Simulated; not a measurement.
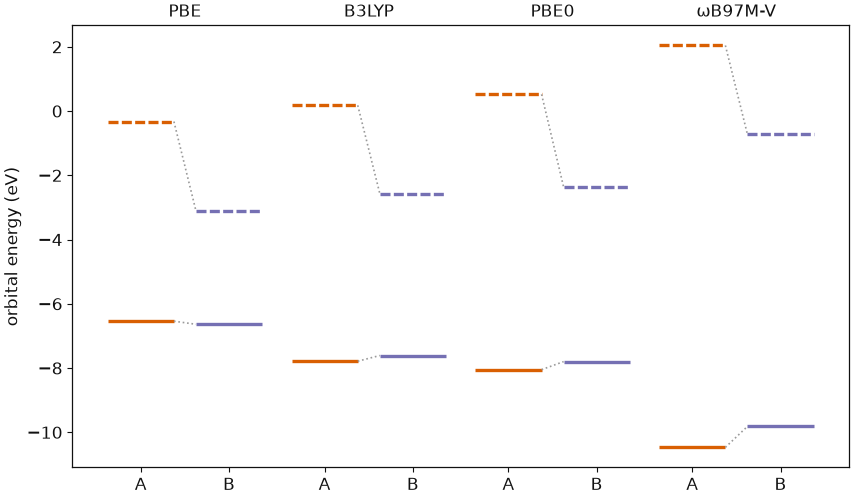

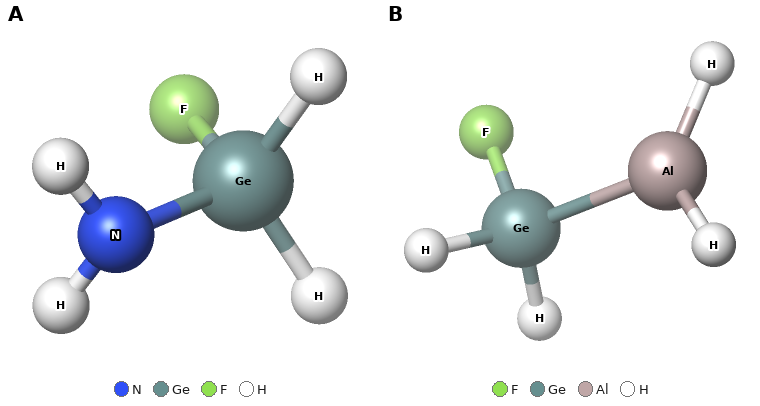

One change: A, GeNH₄F (SMILES [NH2][GeH2][F]), becomes B, AlGeH₄F (SMILES [F][GeH2][AlH2]). NH₂ on Ge is replaced by AlH₂. HOMO (solid) and LUMO (dashed) computed in def2-TZVPP at PBE0-D4/def2-TZVP geometries, both minima by their frequencies, gas phase. Empty levels above zero depend strongly on the basis.

What does the change do to HOMO and LUMO?

PBE: the HOMO falls by 0.10 eV, the LUMO falls by 2.78 eV, and the separation goes from 6.21 to 3.53 eV. B3LYP: the HOMO rises by 0.18 eV, the LUMO falls by 2.75 eV, and the separation goes from 7.97 to 5.04 eV. PBE0: the HOMO rises by 0.25 eV, the LUMO falls by 2.89 eV, and the separation goes from 8.57 to 5.43 eV. ωB97M-V: the HOMO rises by 0.65 eV, the LUMO falls by 2.77 eV, and the separation goes from 12.51 to 9.09 eV.

Do the functionals agree on the effect?

Not on every direction; the HOMO shift lies between −0.10 and 0.65 eV and the LUMO shift between −2.89 and −2.75 eV, while the separations themselves differ by up to 6.3 eV between functionals.
